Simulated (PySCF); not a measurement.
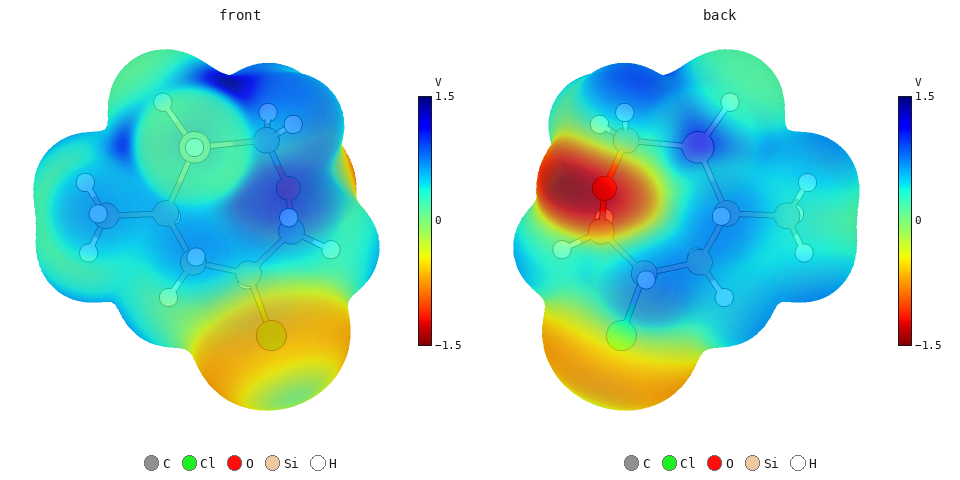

Figure 1: C$_{6}$H$_{13}$ClOSi. The molecular electrostatic potential painted on the density surface at 0.002 e/bohr³, seen from the front and from behind; red is negative and blue positive.

Geometry: GFN2-xTB.

These are results of PBE0/pcSseg-1, SCF density, gas phase, non-relativistic in PySCF, not measurements.

Input

```
{"job": {"kind": "nmr", "xc": "PBE0", "basis": "pcSseg-1"}, "charge": 0, "multiplicity": 1}
C     -2.224973    -1.301067    -0.413493
C     -0.928281    -0.495723    -0.492653
C      0.226110    -1.337652     0.068385
C      1.603509    -0.840035    -0.346020
Cl     2.813545    -2.034817     0.222927
C      2.013642     0.531469     0.202487
O      1.472730     1.579672    -0.561359
C      0.386424     2.274356     0.032593
Si    -1.130960     1.167365     0.420970
H     -3.050402    -0.739467    -0.843015
H     -2.132235    -2.241172    -0.955077
H     -2.471699    -1.528466     0.621132
H     -0.716872    -0.305718    -1.550896
H      0.124009    -2.363775    -0.298426
H      0.169729    -1.377368     1.159550
H      1.691367    -0.814366    -1.436160
H      3.104297     0.621489     0.127416
H      1.733961     0.617783     1.258494
H      0.126961     3.038790    -0.700856
H      0.736673     2.801137     0.930417
H     -1.209478     0.913620     1.867541
H     -2.348466     1.853330    -0.019612
```

Command:

```sh
OMP_NUM_THREADS=1 python probes_run.py task.json out
```

Which sites attract a positive test charge, and which a negative one?

Answer. A positive charge is drawn to the negative regions and a negative charge to the positive ones. The most negative region (about −1.3 V) lies over O7, the most positive (about +1.3 V) over Si9. O7 is a likely acceptor of a hydrogen bond.

How polar is the molecule by this calculation?

Answer. Its dipole moment is 2.18 D.

The PBE0/pcSseg-1 NMR shielding run behind this (22 atoms in its input) needed 80 s of wall time on one thread of Arm Neoverse V1, with a peak memory of 1.1 GiB. The host was shared with other jobs, which can slow a run.
